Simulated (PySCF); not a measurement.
# [F2Co(mu-NH2)2VF2]-: magnetic exchange

What do calculations give for the magnetic exchange of [F2Co(mu-NH2)2VF2]-?

Computed with PySCF 2.14.0 and routines of our own; the level stands in each step. Atoms count from 0.

### 1 The system as given

12 atoms, charge -1, high-spin multiplicity 6; geometry from: idealised, bond lengths from ionic radii.

The system (edge-sharing dimer): [F2Co(mu-NH2)2VF2]-. The metals (Co(II), V(III)) are 2.95 Å apart; the bridge angle is 98°; the spin sites are atom 0 (3 unpaired) and atom 1 (2 unpaired).

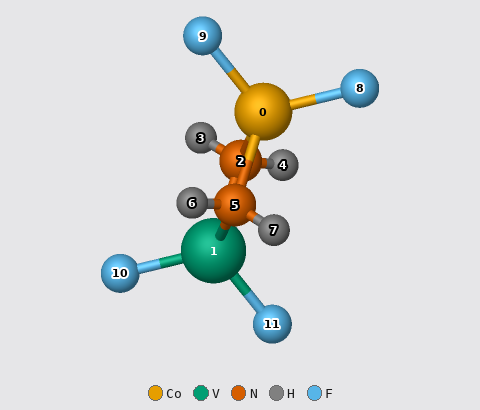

The starting geometry (cobalt amber, vanadium teal, nitrogen orange, hydrogen grey, fluorine blue); sticks join atoms by distance alone.

### 2 Magnetic exchange: B3LYP/def2-SVP H:def2-SV(P) in water

Job settings and geometry (Å):

```
{"job": {"kind": "bs", "xc": "B3LYP", "basis": {"default": "def2-SVP", "H": "def2-SV(P)"}, "grid": 1, "solvent": "water"}, "charge": -1, "high_spin_multiplicity": 6, "spin_sites": [[[0], 3], [[1], 2]]}
Co    -1.495800     0.000000    -0.000000
V      1.454600     0.000000    -0.000000
N      0.019100     1.275000    -0.000000
H      0.038100     1.886700    -0.816000
H      0.038100     1.886700     0.816000
N      0.019100    -1.275000     0.000000
H      0.038100    -1.886700    -0.816000
H      0.038100    -1.886700     0.816000
F     -2.548500     0.000000     1.569600
F     -2.548500    -0.000000    -1.569600
F      2.473900    -0.000000    -1.519800
F      2.473900     0.000000     1.519800
```

With the program's defaults for keys left out, this is: B3LYP/def2-SVP H:def2-SV(P) high-spin and broken-symmetry single points, IEF-PCM water.

On the command line:

```sh
$ OMP_NUM_THREADS=1 python exch_run.py task.json out
```

One launch serves the whole session: the jobs run in the order shown.

Standard output:

```text
high-spin state, multiplicity 6
final grid: 56448 points
cycle   1  E = -2813.9124278596  dE =  2.218e+01  |g| = 4.603e+00  |ddm| = 6.349e+00
cycle   2  E = -2704.3952472800  dE =  1.095e+02  |g| = 9.454e+00  |ddm| = 2.331e+01
cycle   3  E = -2820.5572476284  dE = -1.162e+02  |g| = 5.301e+00  |ddm| = 1.996e+01
cycle   4  E = -2833.0609117635  dE = -1.250e+01  |g| = 3.137e+00  |ddm| = 7.537e+00
cycle   5  E = -2836.4372395796  dE = -3.376e+00  |g| = 1.752e+00  |ddm| = 3.434e+00
cycle   6  E = -2837.3583033875  dE = -9.211e-01  |g| = 1.005e+00  |ddm| = 2.675e+00
cycle   7  E = -2837.7325026805  dE = -3.742e-01  |g| = 4.178e-01  |ddm| = 9.250e-01
cycle   8  E = -2837.7950050009  dE = -6.250e-02  |g| = 1.921e-01  |ddm| = 4.113e-01
cycle   9  E = -2837.8081685032  dE = -1.316e-02  |g| = 6.031e-02  |ddm| = 1.504e-01
cycle  10  E = -2837.8097264775  dE = -1.558e-03  |g| = 4.239e-02  |ddm| = 9.070e-02
cycle  11  E = -2837.8107928032  dE = -1.066e-03  |g| = 1.729e-02  |ddm| = 5.602e-02
cycle  12  E = -2837.8110740446  dE = -2.812e-04  |g| = 9.228e-03  |ddm| = 2.948e-02
cycle  13  E = -2837.8112962222  dE = -2.222e-04  |g| = 3.596e-03  |ddm| = 4.209e-02
cycle  14  E = -2837.8113454109  dE = -4.919e-05  |g| = 1.798e-03  |ddm| = 1.924e-02
cycle  15  E = -2837.8113633866  dE = -1.798e-05  |g| = 1.297e-03  |ddm| = 1.772e-02
cycle  16  E = -2837.8113644193  dE = -1.033e-06  |g| = 6.728e-04  |ddm| = 2.537e-03
cycle  17  E = -2837.8113647858  dE = -3.664e-07  |g| = 2.898e-04  |ddm| = 1.302e-03
cycle  18  E = -2837.8113650257  dE = -2.399e-07  |g| = 2.356e-04  |ddm| = 1.235e-03
cycle  19  E = -2837.8113651324  dE = -1.067e-07  |g| = 1.750e-04  |ddm| = 9.302e-04
cycle  20  E = -2837.8113651720  dE = -3.961e-08  |g| = 1.060e-04  |ddm| = 5.174e-04
cycle  21  E = -2837.8113651889  dE = -1.692e-08  |g| = 7.466e-05  |ddm| = 4.328e-04
cycle  22  E = -2837.8113651931  dE = -4.223e-09  |g| = 2.799e-05  |ddm| = 1.496e-04
converged SCF energy = -2837.8113651931

broken-symmetry state, M_S = 0.5, start: spins of the second site flipped
final grid: 56448 points
cycle   1  E = -2837.8125560877  dE = -5.913e-03  |g| = 1.060e-02  |ddm| = 1.559e-01
cycle   2  E = -2837.8127503614  dE = -1.943e-04  |g| = 8.191e-03  |ddm| = 3.056e-02
cycle   3  E = -2837.8127707441  dE = -2.038e-05  |g| = 7.560e-03  |ddm| = 1.201e-02
cycle   4  E = -2837.8128019188  dE = -3.117e-05  |g| = 1.409e-03  |ddm| = 9.320e-03
cycle   5  E = -2837.8128037272  dE = -1.808e-06  |g| = 1.272e-03  |ddm| = 3.188e-03
cycle   6  E = -2837.8128050049  dE = -1.278e-06  |g| = 6.820e-04  |ddm| = 2.233e-03
cycle   7  E = -2837.8128054194  dE = -4.144e-07  |g| = 1.992e-04  |ddm| = 1.291e-03
cycle   8  E = -2837.8128056215  dE = -2.021e-07  |g| = 1.380e-04  |ddm| = 1.437e-03
cycle   9  E = -2837.8128056655  dE = -4.396e-08  |g| = 6.343e-05  |ddm| = 5.850e-04
cycle  10  E = -2837.8128056818  dE = -1.630e-08  |g| = 3.535e-05  |ddm| = 4.504e-04
cycle  11  E = -2837.8128056843  dE = -2.529e-09  |g| = 2.206e-05  |ddm| = 1.693e-04
converged SCF energy = -2837.8128056843

<S^2> high spin = 8.7601, broken symmetry = 2.7413
E(HS) - E(BS) = 316.15 cm-1
J_noodleman = -52.69 cm-1
J_unprojected = -39.52 cm-1
J_yamaguchi = -52.53 cm-1
```

Run time: 23 s. Hardware: 1 thread of AMD EPYC 9R45, shared host; peak memory 0.65 GiB.

From this job:

```csv
quantity,value
J (Yamaguchi),-53 cm⁻¹
"low less high spin, projected",-1.2 kcal/mol
```

Mulliken spin populations of the high-spin state:

```csv
atom,value (e)
Co0,2.77
V1,2.00
N2,0.02
H3,0.01
H4,0.01
N5,0.02
H6,0.01
H7,0.01
F8,0.07
F9,0.07
F10,0.01
F11,0.01
```

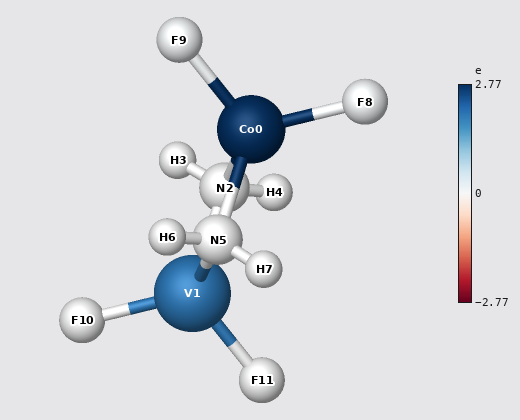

Mulliken spin populations of the high-spin state, as colours on the atoms.

Orbitals, density, ELF and potential are computed afterwards from the orbital file.

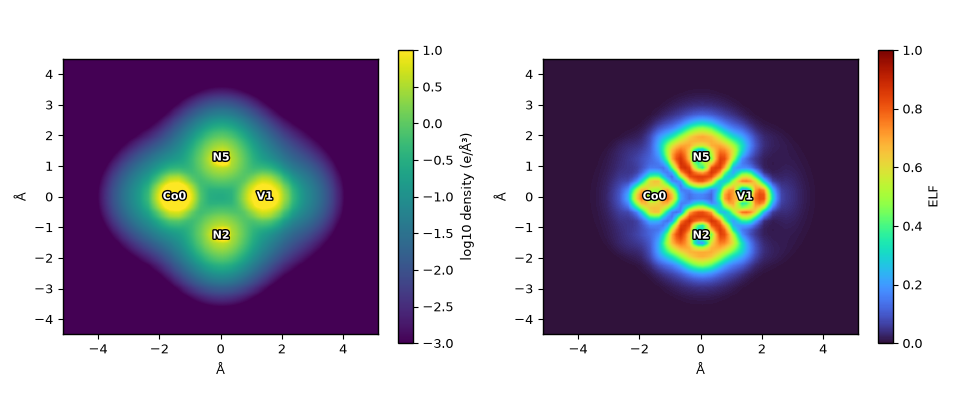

Density (left) and ELF (right) in a plane through or near 4 of the atoms.

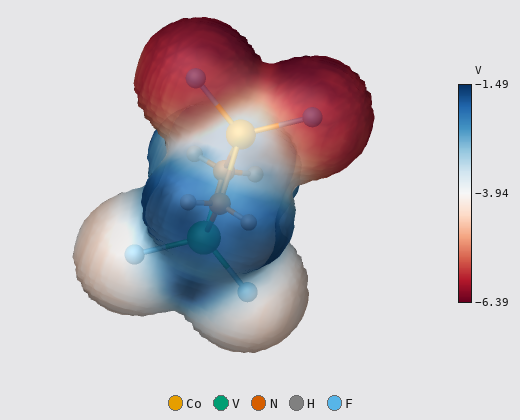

The potential that a unit positive charge feels on the 0.002 e/bohr³ surface, from -6.39 V near F8 to -1.49 V near V1.

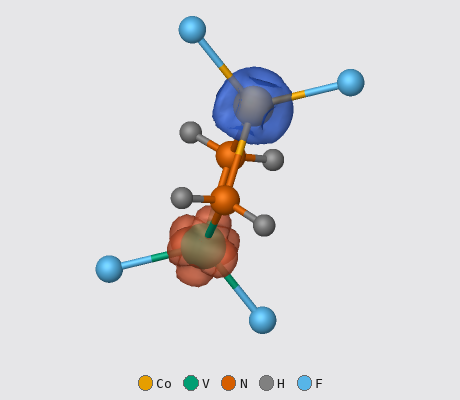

Spin density at ±0.4 e/Å³ (alpha excess blue, beta excess red).

### 3 Magnetic exchange: CASSCF and SC-NEVPT2/def2-SVP H:def2-SV(P) (5,5) in water

The job, as its differences from that of step 2:

```diff
@@ -1,2 +1,2 @@
-{"job": {"kind": "bs", "xc": "B3LYP", "basis": {"default": "def2-SVP", "H": "def2-SV(P)"}, "grid": 1, "solvent": "water"}, "charge": -1, "high_spin_multiplicity": 6, "spin_sites": [[[0], 3], [[1], 2]]}
+{"job": {"kind": "cas", "xc": "B3LYP", "basis": {"default": "def2-SVP", "H": "def2-SV(P)"}, "grid": 1, "active": "magnetic", "zfs": false, "npt": 3, "solvent": "water"}, "charge": -1, "high_spin_multiplicity": 6, "spin_sites": [[[0], 3], [[1], 2]]}
 Co    -1.495800     0.000000    -0.000000
```

Method: CASSCF and SC-NEVPT2/def2-SVP H:def2-SV(P) spin states, IEF-PCM water.

Standard output:

```text
start orbitals: natural orbitals of the high-spin B3LYP determinant (converged)
active space: 5 electrons in 5 orbitals, 50 closed; orbitals optimised for multiplicities 6 4 2
macro   0  E = -2832.8490480875  dE =  0.000e+00  |g| = 1.136e+00
macro   1  E = -2832.9628278080  dE = -1.138e-01  |g| = 3.751e-01
macro   2  E = -2832.9780528321  dE = -1.523e-02  |g| = 2.345e-01
macro   3  E = -2832.9801482385  dE = -2.095e-03  |g| = 5.573e-02
macro   4  E = -2832.9803990077  dE = -2.508e-04  |g| = 1.895e-02
macro   5  E = -2832.9804923211  dE = -9.331e-05  |g| = 1.478e-02
macro   6  E = -2832.9806363872  dE = -1.441e-04  |g| = 1.558e-02
macro   7  E = -2832.9807207637  dE = -8.438e-05  |g| = 1.366e-02
macro   8  E = -2832.9807610354  dE = -4.027e-05  |g| = 5.912e-03
macro   9  E = -2832.9807664624  dE = -5.427e-06  |g| = 1.963e-03
macro  10  E = -2832.9807670018  dE = -5.394e-07  |g| = 1.024e-03
macro  11  E = -2832.9807671446  dE = -1.428e-07  |g| = 4.241e-04
macro  12  E = -2832.9807672837  dE = -1.391e-07  |g| = 5.097e-04
macro  13  E = -2832.9807674205  dE = -1.369e-07  |g| = 6.021e-04
macro  14  E = -2832.9807674888  dE = -6.825e-08  |g| = 3.486e-04
macro  15  E = -2832.9807675019  dE = -1.309e-08  |g| = 1.888e-04
CASSCF converged, mean energy = -2832.9807675019
2S+1 = 6  root 0  E(CAS) = -2832.98069132  E(NEVPT2) = -2834.60146272  occupations 1.000 1.000 1.000 1.000 1.000
2S+1 = 4  root 0  E(CAS) = -2832.98077961  E(NEVPT2) = -2834.60173255  occupations 1.031 1.000 1.000 1.000 0.969
2S+1 = 2  root 0  E(CAS) = -2832.98083157  E(NEVPT2) = -2834.60189809  occupations 1.049 1.000 1.000 1.000 0.951
```

Run time: 7.2 s. Hardware: 1 thread of AMD EPYC 9R45, shared host; peak memory 0.65 GiB.

The solvent's field is frozen at that of the high-spin determinant; only differences between these total energies have meaning.

From this job:

| quantity | value |
| --- | --- |
| J (CASSCF) | -4 cm⁻¹ |
| J (NEVPT2) | -12 cm⁻¹ |
| low less high spin (NEVPT2) | -0.3 kcal/mol |

### 4 Magnetic exchange: M06/def2-SVP H:def2-SV(P) in water

The job, as its differences from that of step 3:

```diff
@@ -1,2 +1,2 @@
-{"job": {"kind": "cas", "xc": "B3LYP", "basis": {"default": "def2-SVP", "H": "def2-SV(P)"}, "grid": 1, "active": "magnetic", "zfs": false, "npt": 3, "solvent": "water"}, "charge": -1, "high_spin_multiplicity": 6, "spin_sites": [[[0], 3], [[1], 2]]}
+{"job": {"kind": "bs", "xc": "M06", "basis": {"default": "def2-SVP", "H": "def2-SV(P)"}, "grid": 2, "solvent": "water"}, "charge": -1, "high_spin_multiplicity": 6, "spin_sites": [[[0], 3], [[1], 2]]}
 Co    -1.495800     0.000000    -0.000000
```

Level: M06/def2-SVP H:def2-SV(P) high-spin and broken-symmetry single points, IEF-PCM water.

Standard output:

```text
high-spin state, multiplicity 6
final grid: 116472 points
cycle   1  E = -2837.4459862423  dE = -3.316e-03  |g| = 6.326e-02  |ddm| = 1.474e-01
cycle   2  E = -2837.4412800222  dE =  4.706e-03  |g| = 1.312e-01  |ddm| = 1.476e-01
cycle   3  E = -2837.4482521510  dE = -6.972e-03  |g| = 1.115e-02  |ddm| = 9.420e-02
cycle   4  E = -2837.4484588218  dE = -2.067e-04  |g| = 8.656e-03  |ddm| = 2.333e-02
cycle   5  E = -2837.4487684197  dE = -3.096e-04  |g| = 6.816e-03  |ddm| = 4.188e-02
cycle   6  E = -2837.4490112471  dE = -2.428e-04  |g| = 4.159e-03  |ddm| = 4.253e-02
cycle   7  E = -2837.4492252550  dE = -2.140e-04  |g| = 2.090e-03  |ddm| = 6.680e-02
cycle   8  E = -2837.4492578290  dE = -3.257e-05  |g| = 1.524e-03  |ddm| = 2.214e-02
cycle   9  E = -2837.4492682063  dE = -1.038e-05  |g| = 1.122e-03  |ddm| = 1.015e-02
cycle  10  E = -2837.4492737980  dE = -5.592e-06  |g| = 6.513e-04  |ddm| = 6.490e-03
cycle  11  E = -2837.4492789900  dE = -5.192e-06  |g| = 4.154e-04  |ddm| = 9.107e-03
cycle  12  E = -2837.4492805741  dE = -1.584e-06  |g| = 3.183e-04  |ddm| = 5.794e-03
cycle  13  E = -2837.4492808514  dE = -2.773e-07  |g| = 1.540e-04  |ddm| = 2.494e-03
cycle  14  E = -2837.4492808838  dE = -3.239e-08  |g| = 8.324e-05  |ddm| = 8.113e-04
cycle  15  E = -2837.4492808862  dE = -2.381e-09  |g| = 2.709e-05  |ddm| = 3.095e-04
converged SCF energy = -2837.4492808862

broken-symmetry state, M_S = 0.5, start: spins of the second site flipped
final grid: 116472 points
cycle   1  E = -2837.4500736022  dE = -8.381e-03  |g| = 1.670e-02  |ddm| = 1.854e-01
cycle   2  E = -2837.4506223687  dE = -5.488e-04  |g| = 1.196e-02  |ddm| = 4.848e-02
cycle   3  E = -2837.4506756184  dE = -5.325e-05  |g| = 1.255e-02  |ddm| = 2.045e-02
cycle   4  E = -2837.4507716581  dE = -9.604e-05  |g| = 1.963e-03  |ddm| = 1.620e-02
cycle   5  E = -2837.4507764793  dE = -4.821e-06  |g| = 1.878e-03  |ddm| = 4.598e-03
cycle   6  E = -2837.4507810173  dE = -4.538e-06  |g| = 9.039e-04  |ddm| = 4.030e-03
cycle   7  E = -2837.4507831176  dE = -2.100e-06  |g| = 6.108e-04  |ddm| = 2.676e-03
cycle   8  E = -2837.4507861488  dE = -3.031e-06  |g| = 5.213e-04  |ddm| = 5.014e-03
cycle   9  E = -2837.4507883224  dE = -2.174e-06  |g| = 3.083e-04  |ddm| = 5.400e-03
cycle  10  E = -2837.4507891991  dE = -8.767e-07  |g| = 1.779e-04  |ddm| = 4.381e-03
cycle  11  E = -2837.4507893455  dE = -1.464e-07  |g| = 7.275e-05  |ddm| = 2.089e-03
cycle  12  E = -2837.4507893570  dE = -1.146e-08  |g| = 3.898e-05  |ddm| = 4.065e-04
cycle  13  E = -2837.4507893617  dE = -4.677e-09  |g| = 2.163e-05  |ddm| = 1.652e-04
converged SCF energy = -2837.4507893617

<S^2> high spin = 8.7754, broken symmetry = 2.7611
E(HS) - E(BS) = 331.07 cm-1
J_noodleman = -55.18 cm-1
J_unprojected = -41.38 cm-1
J_yamaguchi = -55.05 cm-1
```

Wall time 40 s (1 thread of AMD EPYC 9R45, shared host); peak memory 0.73 GiB.

In short:

```csv
quantity,value
J (Yamaguchi),-55 cm⁻¹
"low less high spin, projected",-1.3 kcal/mol
```

### 5 Magnetic exchange: CASSCF and SC-NEVPT2/def2-SVP H:def2-SV(P), X2C (5,5) in water

The job, as its differences from that of step 4:

```diff
@@ -1,2 +1,2 @@
-{"job": {"kind": "bs", "xc": "M06", "basis": {"default": "def2-SVP", "H": "def2-SV(P)"}, "grid": 2, "solvent": "water"}, "charge": -1, "high_spin_multiplicity": 6, "spin_sites": [[[0], 3], [[1], 2]]}
+{"job": {"kind": "cas", "xc": "B3LYP", "basis": {"default": "def2-SVP", "H": "def2-SV(P)"}, "grid": 1, "active": "magnetic", "zfs": false, "npt": 3, "solvent": "water", "fc": false, "x2c": true}, "charge": -1, "high_spin_multiplicity": 6, "spin_sites": [[[0], 3], [[1], 2]]}
 Co    -1.495800     0.000000    -0.000000
```

Method: CASSCF and SC-NEVPT2/def2-SVP H:def2-SV(P) spin states, scalar X2C, IEF-PCM water.

Standard output:

```text
start orbitals: natural orbitals of the high-spin B3LYP determinant (converged)
active space: 5 electrons in 5 orbitals, 50 closed; orbitals optimised for multiplicities 6 4 2
macro   0  E = -2846.2493674071  dE =  0.000e+00  |g| = 1.124e+00
macro   1  E = -2846.3628296751  dE = -1.135e-01  |g| = 3.732e-01
macro   2  E = -2846.3779770765  dE = -1.515e-02  |g| = 2.308e-01
macro   3  E = -2846.3800394039  dE = -2.062e-03  |g| = 5.548e-02
macro   4  E = -2846.3802904679  dE = -2.511e-04  |g| = 1.871e-02
macro   5  E = -2846.3803845200  dE = -9.405e-05  |g| = 1.477e-02
macro   6  E = -2846.3805283015  dE = -1.438e-04  |g| = 1.563e-02
macro   7  E = -2846.3806132260  dE = -8.492e-05  |g| = 1.359e-02
macro   8  E = -2846.3806536326  dE = -4.041e-05  |g| = 5.841e-03
macro   9  E = -2846.3806591142  dE = -5.482e-06  |g| = 1.908e-03
macro  10  E = -2846.3806596490  dE = -5.347e-07  |g| = 1.015e-03
macro  11  E = -2846.3806597911  dE = -1.421e-07  |g| = 4.223e-04
macro  12  E = -2846.3806599260  dE = -1.349e-07  |g| = 5.029e-04
macro  13  E = -2846.3806600655  dE = -1.395e-07  |g| = 5.886e-04
macro  14  E = -2846.3806601316  dE = -6.617e-08  |g| = 3.407e-04
macro  15  E = -2846.3806601446  dE = -1.293e-08  |g| = 1.835e-04
CASSCF converged, mean energy = -2846.3806601446
2S+1 = 6  root 0  E(CAS) = -2846.38058497  E(NEVPT2) = -2848.02629853  occupations 1.000 1.000 1.000 1.000 1.000
2S+1 = 4  root 0  E(CAS) = -2846.38067209  E(NEVPT2) = -2848.02656494  occupations 1.031 1.000 1.000 1.000 0.969
2S+1 = 2  root 0  E(CAS) = -2846.38072337  E(NEVPT2) = -2848.02672849  occupations 1.049 1.000 1.000 1.000 0.951
```

Wall time 21 s (1 thread of AMD EPYC 9R45, shared host); peak memory 0.73 GiB.

The solvent's field is frozen at that of the high-spin determinant; only differences between these total energies have meaning.

From this job:

```
                   quantity          value
                 J (CASSCF)        -4 cm⁻¹
                 J (NEVPT2)       -12 cm⁻¹
low less high spin (NEVPT2)  -0.3 kcal/mol
```

[end of part 1 of 2]
